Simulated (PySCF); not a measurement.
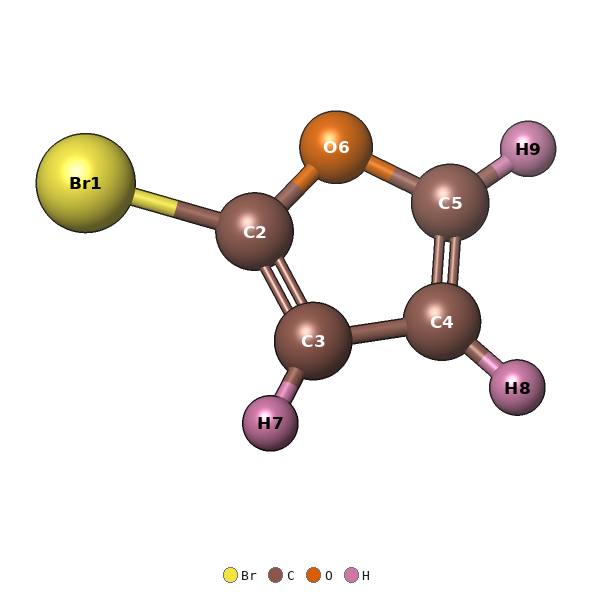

Computed geometry: GFN2-xTB optimisation. No frequency run is at hand to confirm it as a minimum. Level of theory: delta-SCF UKS SCAN, pcX-2 on the ionised atom, pcseg-1 elsewhere, spin-free X2C (PySCF 2.14.0).

Give the core-electron binding energies (to vacuum) of C2 1s, C3 1s, C4 1s, C5 1s, O6 1s.

```csv
atom,level,binding energy (eV)
C2,1s,292.7
C3,1s,290.6
C4,1s,290.7
C5,1s,291.7
O6,1s,540.4
```

The geometry is semi-empirical. Around Br such bond lengths and angles can be off by a tenth of an ångström or more and by several degrees, and values that hang on the shape move with them.

Timing: the PySCF run behind this (9 atoms in its input) took 41 s of wall time on one thread (processor not recorded).
